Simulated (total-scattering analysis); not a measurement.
# Liquid Ni₅₀Al₅₀: partial g(r) and coordination numbers

The sample is liquid Ni₅₀Al₅₀ at 1890 K, 450 atoms in a periodic box. The method: classical molecular dynamics, EAM Ni-Al-H potential (Angelo, Moody and Baskes, Modell. Simul. Mater. Sci. Eng. 3, 289 (1995)). The density is 4.78 g/cm³. All curves are averages over 8.0 ps. How it was made: 450 atoms placed at random at 4.54 g/cm³, melted at 2330 K for 8 ps, cooled at 50 K/ps. Whether it lies above its melting point isn't tested.

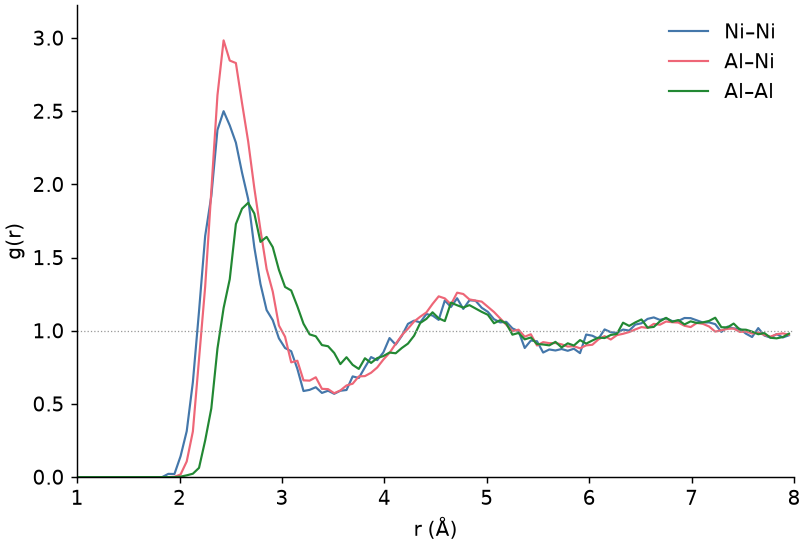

The Ni–Ni curve has its first peak at 2.44 Å and its first minimum at 3.50 Å. Counting up to there gives 5.62 Ni atoms around each Ni. g(r) doesn't fall to zero there (it stays at 0.57), so the count depends somewhat on where the shell is taken to end. Far out g(r) tends to 1, the average density: there is no long-range order. Where g is still large at the end of a shell, the count depends much on where that end is set.

| pair a–b | first peak (Å) | end of the first shell (Å) | g there | b around a | a around b |
| --- | --- | --- | --- | --- | --- |
| Ni–Ni | 2.44 | 3.50 | 0.57 | 5.62 | 5.62 |
| Al–Ni | 2.44 | 3.52 | 0.60 | 6.29 | 6.29 |
| Al–Al | 2.67 | 3.76 | 0.77 | 6.67 | 6.67 |

Unless a measurement is named, the values are calculated.

Cost of the run (LAMMPS, dynamics of 15976 steps in all, AlNi, 450 atoms): 9.9 s of wall time on 1 thread of Intel Xeon Platinum 8488C (Sapphire Rapids), shared host.
